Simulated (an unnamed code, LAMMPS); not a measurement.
# Glassy 32SiO2-46B2O3-11MgO-11CaO (mol %) (137 atoms) in motion, part 2 of 3

How do the atoms of glassy 32SiO2-46B2O3-11MgO-11CaO (mol %) (137 atoms) move, and what local order do they keep?

unnamed code; Kohn-Sham DFT, PBE, PAW (set soft_2), plane waves.

The cell: 12 Si, 34 B, 4 Mg, 4 Ca and 83 O. The quench rate of 100 K/ps is many orders above laboratory rates. The network of bonds at the start is that of the classical potential that made the cell. The Brillouin zone is sampled at Γ only, in a cell whose shortest periodic width is 11 Å.

So far. Step 3 (Single point at the start): The r.m.s. force component of 1.2 eV/Å and the pressure of -2.9 GPa set the starting point.

## Step 4: Dynamics started at 400 K

A Nosé–Hoover thermostat steers the temperature while disturbing the dynamics little. The time step is 1.0 fs.

Contents of input.yaml:

```yaml
crystal:
  lattice:
    - [11.46311, 0.0, 0.0]
    - [0.0, 11.46311, 0.0]
    - [0.0, 0.0, 11.46311]
  atoms:
    [... the 137 atom lines of step 3 ...]
kpoints:
  mp_grid: { grid: [1, 1, 1] }
hamiltonian:
  xc: pbe
scf:
  occupations: { method: fixed }
output:
  forces: true
  stress: true
md:
  timestep: 1.0
  n_steps: 158
  ensemble: nvt_nose_hoover
  temperature: 400
  initial_velocities: maxwell_boltzmann
  seed: 5240
```

The run is started by

```
> dft run input.yaml --threads 4 --pin off --max-ram 8192MiB --backend cpu --events-out ev --progress --plain --runs-dir out
```

Numbers of over 12 decimals in the logs are rounded to 6 here.

The program printed:

```text
Warning: md: disabling space-group detection — thermal motion breaks the input geometry's symmetry, so no spatial operation reduces the k-mesh or symmetrises the density; time reversal is kept, so that k and −k are solved as one point where they differ and the mesh holds both, and exact exchange and, on two spinor components, a DFT+U term hold to it where the run has them: [...]
Warning: output.stress: scf.convergence.dr2_threshold = 1e-7 eV (the SCF's general default) is looser than the 1.08e-8 eV advised for a printed stress (1e-10 eV for each atom of the cell: 137, of which 108 are counted). What an SCF threshold leaves in a stress goes as its square root, and in the free energy as the threshold itself, and one threshold admits the most on a small cell: [...]
[...]
Crystal: 137 atoms, lattice volume = 1506.286 Å³
Basis set: ecut = 420 eV, 29423 PW (Γ), exchange–correlation on 160×160×160 points (8 copies of the dense FFT grid, shifted against one another)
Bands: 501, of which v1, the nominal top of the filled ones, is band 364 counted from 1 (363 counted from 0)
Symmetry: 1 space group operations
k-points: 1
[...]
SCF iter   1: F=—  HF=-75110.447209 eV  |F-HF|=—  |Δ(HF+E_count)|=         —  Δρ=4.52e-3  dr2=6.66e-1  ethr=1.77e-3  ⟨swp⟩=6.0  Hψ=1604  notcnv=0  defer=134
[...]
SCF iter  11: F=-75110.276080 eV  HF=-75110.276080 eV  |F-HF|=4.02e-9  |Δ(HF+E_count)|=   3.62e-9  Δρ=7.34e-7  dr2=8.07e-9  ethr=1.37e-11  ⟨swp⟩=4.0  Hψ=1443  notcnv=0
SCF 1 converged in 11 iterations: F = -75110.276080 eV  dr2 = 8.07e-9
[...]
md step     0: t =     0.00 fs  T =   400.0 K  F+E_penalty+E_count = -75110.27608003 eV  E_kin = 7.031744 eV  conserved = -75103.24433609 eV  P_inst = -2.3846 GPa  (11 SCF iters)
[... from here on, the SCF cycles and remarks between the steps are left out ...]
md step     1: t =     1.00 fs  T =   398.3 K  F+E_penalty+E_count = -75110.24612300 eV  E_kin = 7.002683 eV  conserved = -75103.24344053 eV  P_inst = -2.3369 GPa  (9 SCF iters)
md step     2: t =     2.00 fs  T =   409.2 K  F+E_penalty+E_count = -75110.43905027 eV  E_kin = 7.194194 eV  conserved = -75103.24485838 eV  P_inst = -2.2440 GPa  (9 SCF iters)
md step     3: t =     3.00 fs  T =   431.4 K  F+E_penalty+E_count = -75110.83270251 eV  E_kin = 7.584204 eV  conserved = -75103.24846114 eV  P_inst = -2.1076 GPa  (9 SCF iters)
md step     4: t =     4.00 fs  T =   461.7 K  F+E_penalty+E_count = -75111.37032785 eV  E_kin = 8.116356 eV  conserved = -75103.25376562 eV  P_inst = -1.9280 GPa  (9 SCF iters)
md step     5: t =     5.00 fs  T =   495.4 K  F+E_penalty+E_count = -75111.96872187 eV  E_kin = 8.708203 eV  conserved = -75103.25986770 eV  P_inst = -1.7057 GPa  (5 SCF iters)
md step     6: t =     6.00 fs  T =   527.1 K  F+E_penalty+E_count = -75112.53297048 eV  E_kin = 9.265912 eV  conserved = -75103.26550414 eV  P_inst = -1.4429 GPa  (4 SCF iters)
md step     7: t =     7.00 fs  T =   552.0 K  F+E_penalty+E_count = -75112.97650583 eV  E_kin = 9.704083 eV  conserved = -75103.26931553 eV  P_inst = -1.1466 GPa  (4 SCF iters)
md step     8: t =     8.00 fs  T =   566.9 K  F+E_penalty+E_count = -75113.24220711 eV  E_kin = 9.966465 eV  conserved = -75103.27028362 eV  P_inst = -0.8298 GPa  (4 SCF iters)
md step     9: t =     9.00 fs  T =   571.2 K  F+E_penalty+E_count = -75113.31763342 eV  E_kin = 10.040717 eV  conserved = -75103.26823772 eV  P_inst = -0.5125 GPa  (4 SCF iters)
md step    10: t =    10.00 fs  T =   566.6 K  F+E_penalty+E_count = -75113.23689589 eV  E_kin = 9.960006 eV  conserved = -75103.26413988 eV  P_inst = -0.2196 GPa  (9 SCF iters)
md step    11: t =    11.00 fs  T =   556.8 K  F+E_penalty+E_count = -75113.06536284 eV  E_kin = 9.787976 eV  conserved = -75103.25979476 eV  P_inst = 0.0236 GPa  (4 SCF iters)
md step    12: t =    12.00 fs  T =   545.6 K  F+E_penalty+E_count = -75112.87198719 eV  E_kin = 9.591948 eV  conserved = -75103.25693079 eV  P_inst = 0.1968 GPa  (4 SCF iters)
md step    13: t =    13.00 fs  T =   535.7 K  F+E_penalty+E_count = -75112.70312443 eV  E_kin = 9.417730 eV  conserved = -75103.25617562 eV  P_inst = 0.2898 GPa  (4 SCF iters)
md step    14: t =    14.00 fs  T =   527.9 K  F+E_penalty+E_count = -75112.57255037 eV  E_kin = 9.279856 eV  conserved = -75103.25682267 eV  P_inst = 0.3038 GPa  (4 SCF iters)
md step    15: t =    15.00 fs  T =   521.7 K  F+E_penalty+E_count = -75112.47131735 eV  E_kin = 9.170698 eV  conserved = -75103.25758269 eV  P_inst = 0.2497 GPa  (4 SCF iters)
md step    16: t =    16.00 fs  T =   516.4 K  F+E_penalty+E_count = -75112.38672397 eV  E_kin = 9.078428 eV  conserved = -75103.25760721 eV  P_inst = 0.1441 GPa  (4 SCF iters)
md step    17: t =    17.00 fs  T =   512.0 K  F+E_penalty+E_count = -75112.31549783 eV  E_kin = 8.999770 eV  conserved = -75103.25692171 eV  P_inst = 0.0053 GPa  (4 SCF iters)
md step    18: t =    18.00 fs  T =   508.6 K  F+E_penalty+E_count = -75112.26460284 eV  E_kin = 8.941150 eV  conserved = -75103.25607839 eV  P_inst = -0.1491 GPa  (4 SCF iters)
md step    19: t =    19.00 fs  T =   507.0 K  F+E_penalty+E_count = -75112.24399386 eV  E_kin = 8.912028 eV  conserved = -75103.25556579 eV  P_inst = -0.3027 GPa  (4 SCF iters)
md step    20: t =    20.00 fs  T =   507.3 K  F+E_penalty+E_count = -75112.25967365 eV  E_kin = 8.918283 eV  conserved = -75103.25548776 eV  P_inst = -0.4409 GPa  (9 SCF iters)
md step    21: t =    21.00 fs  T =   509.7 K  F+E_penalty+E_count = -75112.31191579 eV  E_kin = 8.960360 eV  conserved = -75103.25562929 eV  P_inst = -0.5514 GPa  (4 SCF iters)
md step    22: t =    22.00 fs  T =   514.0 K  F+E_penalty+E_count = -75112.39810848 eV  E_kin = 9.035891 eV  conserved = -75103.25569372 eV  P_inst = -0.6251 GPa  (4 SCF iters)
md step    23: t =    23.00 fs  T =   520.1 K  F+E_penalty+E_count = -75112.51695652 eV  E_kin = 9.143696 eV  conserved = -75103.25549814 eV  P_inst = -0.6560 GPa  (4 SCF iters)
[...]
md step   151: t =   151.00 fs  T =   459.8 K  F+E_penalty+E_count = -75114.62525867 eV  E_kin = 8.082887 eV  conserved = -75103.26110930 eV  P_inst = 1.0921 GPa  (4 SCF iters)
md step   152: t =   152.00 fs  T =   471.9 K  F+E_penalty+E_count = -75114.85934843 eV  E_kin = 8.294930 eV  conserved = -75103.26274711 eV  P_inst = 1.0890 GPa  (4 SCF iters)
md step   153: t =   153.00 fs  T =   485.5 K  F+E_penalty+E_count = -75115.12258224 eV  E_kin = 8.534703 eV  conserved = -75103.26518354 eV  P_inst = 1.0894 GPa  (4 SCF iters)
md step   154: t =   154.00 fs  T =   498.6 K  F+E_penalty+E_count = -75115.37784352 eV  E_kin = 8.765772 eV  conserved = -75103.26765061 eV  P_inst = 1.0982 GPa  (4 SCF iters)
md step   155: t =   155.00 fs  T =   509.2 K  F+E_penalty+E_count = -75115.58759612 eV  E_kin = 8.951408 eV  conserved = -75103.26934629 eV  P_inst = 1.1204 GPa  (4 SCF iters)
md step   156: t =   156.00 fs  T =   515.7 K  F+E_penalty+E_count = -75115.72593326 eV  E_kin = 9.066231 eV  conserved = -75103.26983765 eV  P_inst = 1.1591 GPa  (4 SCF iters)
md step   157: t =   157.00 fs  T =   517.8 K  F+E_penalty+E_count = -75115.78518912 eV  E_kin = 9.102644 eV  conserved = -75103.26921354 eV  P_inst = 1.2144 GPa  (4 SCF iters)
md step   158: t =   158.00 fs  T =   515.9 K  F+E_penalty+E_count = -75115.77481593 eV  E_kin = 9.069821 eV  conserved = -75103.26793442 eV  P_inst = 1.2838 GPa  (9 SCF iters)
SCF converged after 9 iterations
Free energy (F): -75115.774816 eV
[...]
Internal energy: -75115.774816 eV  (E = F + TS)
E sigma→0 (E₀):  -75115.774816 eV
Fermi energy:    4.309227 eV
[...]
--- Forces (eV/Å), atoms counted from 1 ---
  atom   1  Si    -1.65342098    -1.80565998    -0.08261444
  atom   2  Si    -0.78968954    -1.09891826    -1.01997873
  atom   3  Si    -0.62421425    -0.85450965    -0.77283961
  atom   4  Si    -0.74100780     1.73393922     1.22005602
  atom   5  Si    -1.15971028     0.07335258    -0.70272519
  atom   6  Si     1.58334851     1.49213469     0.03637258
  atom   7  Si     0.46257882     1.45248774    -0.18975556
  atom   8  Si     0.77078848    -1.44296277    -0.54296499
  atom   9  Si    -1.93598724    -0.92905410     0.39096468
  atom  10  Si    -3.15348996     0.44523584     0.66118979
  atom  11  Si     0.94923798     1.01987169    -1.26124196
  atom  12  Si    -1.34040704    -0.06195499     0.03219825
  atom  13  B     -2.32942919    -1.00322171    -0.13935102
  atom  14  B      0.10633569     0.15052506    -0.75645058
[...]
atom 136  O      0.71940104     0.77145261    -1.28849209
  atom 137  O      1.65185378    -0.88286414    -0.59515282
  max |Σ_I F_I| component: 3.79e-5 eV/Å
--- Stress (GPa, compression-positive) ---
        0.618428      -0.245213       0.877507
       -0.245211       0.025205       0.995589
        0.877502       0.995587       1.264137
  P = ⅓ Tr σ = 0.6359 GPa (6.359 kbar)
--- MD trajectory: 158 steps, t = 0.0 → 158.0 fs ---
  final state: T = 515.9 K   F+E_penalty+E_count = -75115.77481593 eV   E_kin = 9.069821 eV
  conserved energy: peak-to-peak 2.684e-2 eV (1.959e-4 eV/atom) over 158.0 fs
```

It took 25 min on 4 threads of Intel Xeon Platinum 8559C (Emerald Rapids), shared host; peak memory 2.5 GiB.

The program notes that the SCF threshold is loose for the stress and it switched symmetry off.

The trajectory, sampled:

```tsv
time (fs)	T (K)	potential (meV/atom)	conserved (meV/atom)
0.0	400	0.0	0.00
11.0	557	-20.4	-0.11
21.0	510	-14.9	-0.08
32.0	625	-30.9	-0.15
42.0	585	-27.8	-0.13
53.0	557	-26.8	-0.13
63.0	558	-29.4	-0.12
74.0	550	-30.9	-0.13
84.0	528	-30.1	-0.14
95.0	507	-29.2	-0.13
105.0	526	-33.2	-0.16
116.0	520	-34.1	-0.16
126.0	492	-32.1	-0.13
137.0	452	-28.7	-0.12
147.0	443	-29.0	-0.13
158.0	516	-40.1	-0.17
```

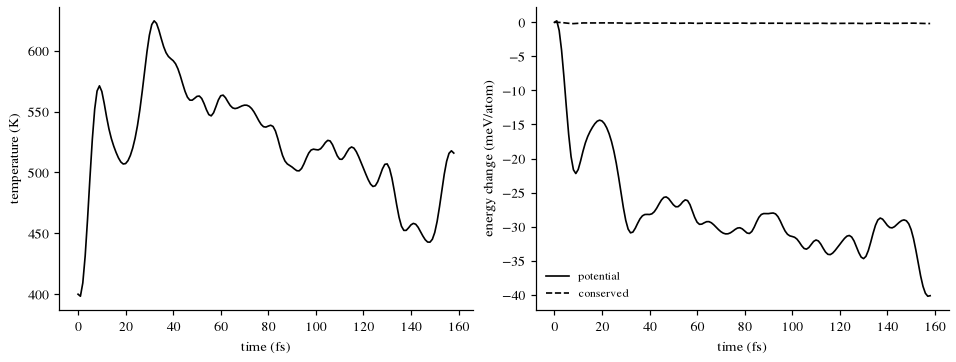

Temperature and energies against time.

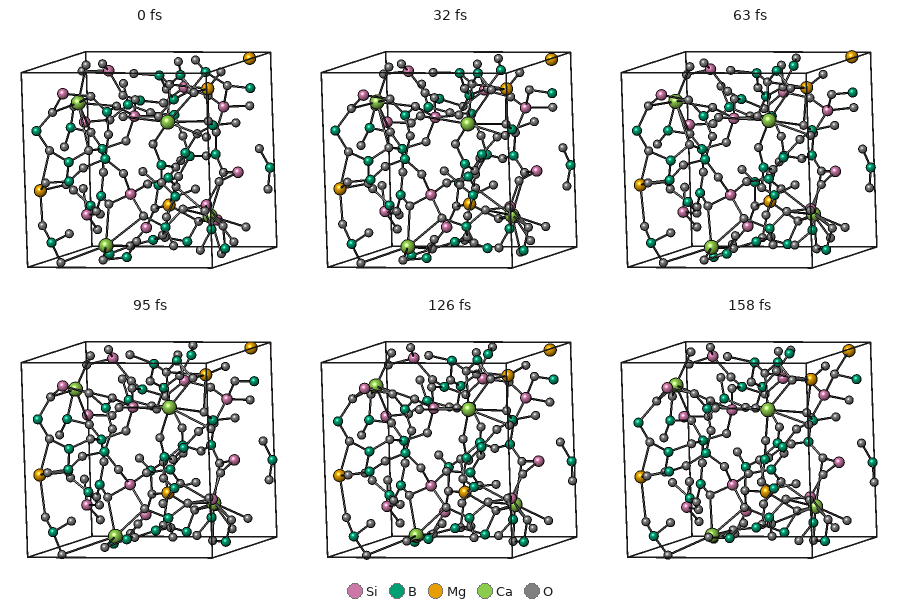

6 frames of the run. Bonds to atoms that aren't drawn are left out.

Mean square displacement from the first frame to the last: Si 0.095 Å², B 0.22 Å², Mg 0.11 Å², Ca 0.14 Å², O 0.25 Å².

Table of mean square displacement by time lag:

```tsv
time lag (fs)	B (Å²)	Ca (Å²)	Mg (Å²)	O (Å²)	Si (Å²)
10	0.00977	0.00361	0.00417	0.00739	0.00414
20	0.0219	0.0140	0.0153	0.0237	0.0131
30	0.0307	0.0295	0.0303	0.0429	0.0226
40	0.0394	0.0479	0.0462	0.0632	0.0330
50	0.0493	0.0669	0.0612	0.0834	0.0442
60	0.0659	0.0850	0.0743	0.104	0.0545
70	0.0832	0.101	0.0844	0.124	0.0621
```

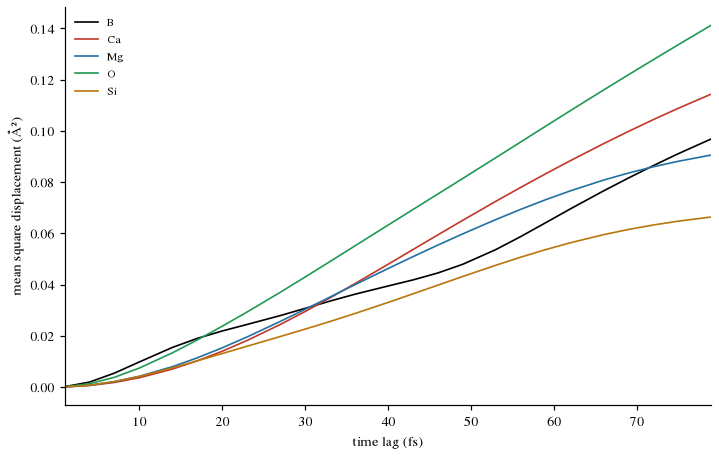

Mean square displacement against time lag.

Over the second half of 158 fs the temperature averages 498 K, falling from about 517 to 469 K (means over the first and last quarter of that half). The conserved energy stays within 0.20 meV/atom, peak to peak. From first frame to last O has the largest mean square displacement, 0.25 Å² at the end; the farthest move is 1.50 Å. The mean temperature of 498 K lies well off the 400 K of the input, so the thermostat hasn't yet brought the run to equilibrium. The run spans 0.16 ps, too short for its means to be equilibrium values.

## Step 5: Structure statistics late in the run

The g(r) is a mean over the second half; what follows it is taken at the last frame.

Bonds before and after, by the cutoffs listed below:

```tsv
pair	bonds before	bonds after	mean before (Å)	mean after (Å)	spread before (Å)	spread after (Å)
O-B	112	111	1.428	1.421	0.046	0.073
O-Si	48	48	1.639	1.642	0.032	0.043
O-Mg	23	23	2.123	2.164	0.183	0.237
```

Density 2.52 g/cm³, 10.99 Å³ an atom.

Mean of 15 frames. g(r), total and by pair (bins of 0.2 Å):

```tsv
r (Å)	total	O-O	O-B	O-Si	O-Ca	O-Mg	B-B
1.20	0.11	0.00	0.37	0.00	0.00	0.00	0.00
1.40	3.08	0.00	10.25	0.00	0.00	0.00	0.00
1.60	1.39	0.00	1.19	9.72	0.00	0.00	0.00
1.80	0.13	0.00	0.02	1.05	0.00	0.42	0.00
2.00	0.22	0.00	0.05	0.00	0.32	5.62	0.00
2.20	0.27	0.39	0.05	0.00	1.61	1.58	0.00
2.40	1.40	3.24	0.06	0.00	2.67	0.82	0.63
2.60	1.12	1.69	0.16	0.01	2.17	0.46	3.27
2.80	0.91	1.25	0.36	0.14	0.83	0.24	1.33
3.00	0.79	0.82	0.80	0.57	0.83	0.41	0.26
3.20	0.97	0.77	1.20	1.30	0.55	0.82	0.57
3.40	1.01	0.74	1.38	1.04	1.22	0.84	0.56
3.60	1.17	0.76	1.72	1.43	1.04	1.39	0.95
3.80	1.15	0.65	1.62	1.73	0.66	1.24	1.26
4.00	1.04	0.79	1.12	1.60	0.91	1.60	0.97
4.20	1.01	1.00	0.86	1.02	1.19	1.48	1.28
4.40	1.03	1.29	0.72	0.78	1.15	1.04	1.28
4.60	1.05	1.35	0.88	0.69	0.99	0.98	0.99
4.80	1.02	1.25	0.94	0.65	1.22	0.68	0.91
5.00	0.98	1.10	0.91	0.86	1.23	0.64	0.98
5.20	0.94	1.00	0.90	0.87	0.82	0.86	0.97
5.40	0.94	0.94	0.87	1.26	0.70	0.60	0.90
5.60	0.97	0.88	1.04	1.04	0.91	1.04	0.84
```

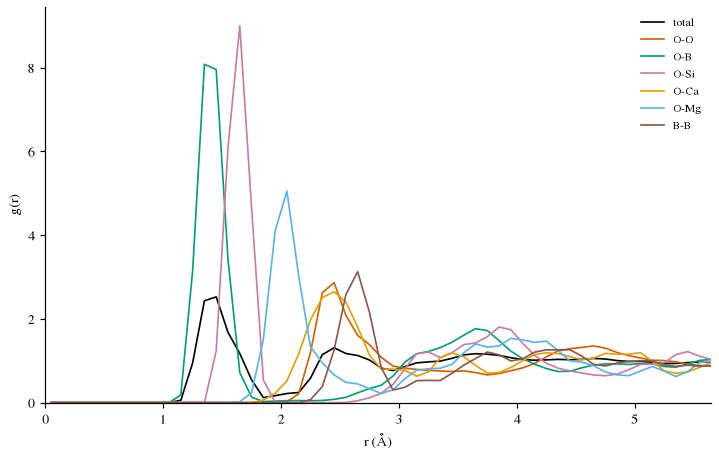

Pair distribution functions, lightly smoothed.

Bonds by pair of elements; cutoffs follow the first minimum of g(r), held within bounds set by covalent radii, and pairs that aren't listed don't count as bonded:

```tsv
pair A-B	cutoff (Å)	bonds	mean length (Å)	spread (Å)	shortest (Å)	B about A	A about B
O-B	1.83	111	1.42	0.073	1.29	1.34	3.27
O-Si	2.12	48	1.64	0.043	1.55	0.578	4
O-Ca	2.88	24	2.49	0.19	2.08	0.289	6
O-Mg	2.75	23	2.16	0.237	1.89	0.277	5.75
```

The cutoff for O-Ca falls short of the minimum of g(r), so counts run low and odd coordinations can be artefacts.

How many atoms have how many bonded neighbours:

```tsv
element	mean	2	3	4	5	6	7
B	3.27	0	25	9	0	0	0
Ca	6	0	0	0	1	2	1
Mg	5.75	0	0	0	1	3	0
O	2.48	48	30	5	0	0	0
Si	4	0	0	12	0	0	0
```

Bond angles, per cent of each kind in bins of 5°:

```tsv
angle (°)	O-B-O	O-Si-O	O-Ca-O	O-Mg-O	B-O-Si
45–50	0.0	0.0	1.6	0.0	0.0
50–55	0.0	0.0	4.9	1.8	0.0
55–60	0.0	0.0	6.6	5.5	0.0
60–65	0.0	0.0	4.9	1.8	0.0
65–70	0.0	0.0	3.3	7.3	0.0
70–75	0.0	0.0	8.2	3.6	0.0
75–80	0.0	0.0	4.9	9.1	0.0
80–85	0.0	0.0	9.8	1.8	0.0
85–90	0.0	0.0	8.2	9.1	0.0
90–95	0.0	2.8	0.0	5.5	0.0
95–100	1.6	5.6	3.3	12.7	0.0
100–105	9.3	15.3	4.9	3.6	0.0
105–110	19.4	33.3	4.9	1.8	0.0
110–115	17.1	23.6	1.6	3.6	2.6
115–120	22.5	13.9	6.6	0.0	15.4
120–125	20.2	5.6	3.3	7.3	15.4
125–130	7.0	0.0	4.9	1.8	17.9
130–135	3.1	0.0	4.9	3.6	23.1
135–140	0.0	0.0	1.6	1.8	5.1
140–145	0.0	0.0	0.0	5.5	5.1
145–150	0.0	0.0	4.9	1.8	2.6
150–155	0.0	0.0	3.3	0.0	5.1
155–160	0.0	0.0	1.6	7.3	0.0
160–165	0.0	0.0	1.6	0.0	5.1
165–170	0.0	0.0	0.0	3.6	2.6
```

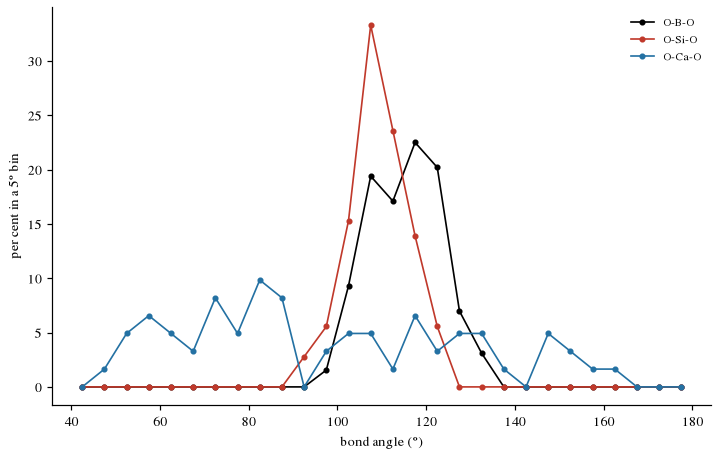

Distributions of the most common bond angles.

Bond angles (no mean is given where the spread exceeds 20°):

```tsv
angle	count	mean (°)	spread (°)
O-B-O	129	115	7.9
O-Si-O	72	109	6.7
O-Ca-O	61	-	-
O-Mg-O	55	-	-
B-O-Si	39	132	13.1
```

Oxygen atoms by the number of network formers (Si, P, Ge, B, Al, As, Ga) bound to them:

```tsv
network formers bound to O	O atoms	per cent
0	0	0
1	7	8.4
2	76	91.6
```

Network units: each former by its oxygen neighbours and how many of them bridge to another former:

```tsv
former	O neighbours	bridging O	atoms
Si	4	3	1
Si	4	4	11
B	3	2	5
B	3	3	20
B	4	3	1
B	4	4	8
```

Bond length by coordination (bonds to H left out):

```tsv
element	coordination	atoms	mean bond length (Å)
B	3	25	1.39
B	4	9	1.49
Ca	5	1	2.44
Ca	6	2	2.50
Ca	7	1	2.50
Mg	5	1	2.06
Mg	6	3	2.19
O	2	48	1.49
O	3	30	1.81
O	4	5	1.99
```

Rings of the network by King's shortest-path rule, up to 12 atoms, one path for each pair of neighbours; H, halogens, alkali and alkaline-earth atoms are left out, and the last column divides by all other atoms, bonded or not:

```tsv
ring size (atoms)	rings	per network atom
8	2	0.016
10	5	0.039
12	9	0.07
```

For some of the pairs, g(r) has its first main peak near 2.4 Å (O-O), 1.4 Å (O-B), 1.6 Å (O-Si), 2.5 Å (O-Ca), 2.0 Å (O-Mg) and 2.6 Å (B-B). The O-B-O angle averages 115° with a spread of 8°. 92 % of the oxygens bridge two formers (Si and B) and 8 % are non-bridging. The commonest B unit has 3 oxygens, 3 of them shared with other formers (20 of 34 atoms). Rings of 12 atoms are the most common (56 % of those counted); sizes run from 8 to 12, where the search stops.

[end of part 2 of 3]

[Logs are printed without paths, hosts, clocks, repeated set-up lines and the standing remarks that a program may print on its own settings, such as how far it seeks lower states.]

[Hosts, paths, dates, database ids (printed as entryN), source tags and the programs' standing remarks are cut or masked in the printed files.]
